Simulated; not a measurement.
# Where in k electrons pass: Ni/C/Ni

Electrons pass Ni/C/Ni along the stacking direction (PBE). Each point is one wave vector in the plane, which is kept on the way through; each spin is counted by itself, at the Fermi level. The mesh has 18 × 18 points. The parts are Ni fcc (111), C diamond (111) and Ni fcc (111). The barrier has eight atomic layers.

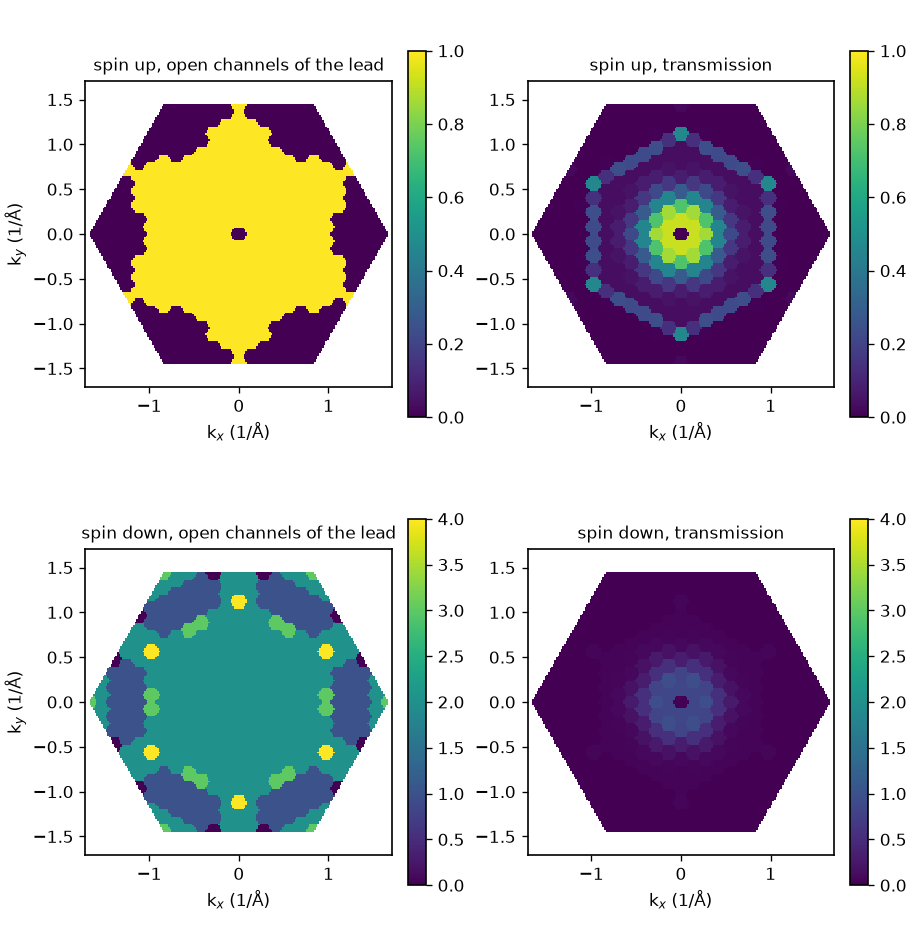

Averaged over the zone for spin up the lead offers 0.62 channels a cell and 0.12 passes, 19 %. Over 38 % of the zone the lead has no channel at this energy, so nothing can pass there. Averaged over the zone for spin down the lead offers 1.75 channels a cell and 0.10 passes, 5.7 %. PBE makes the gap of a barrier too small, which as a rule lets too much through.

Unless a measurement is named, the values are calculated.

The run (SCF, transmission and DOS, PBE, spin-polarised, Ni5C2, 28 atoms, k-mesh 12×12×1, cutoff 420 eV) took 3.9 min on 4 threads of Arm Neoverse V2, shared host.
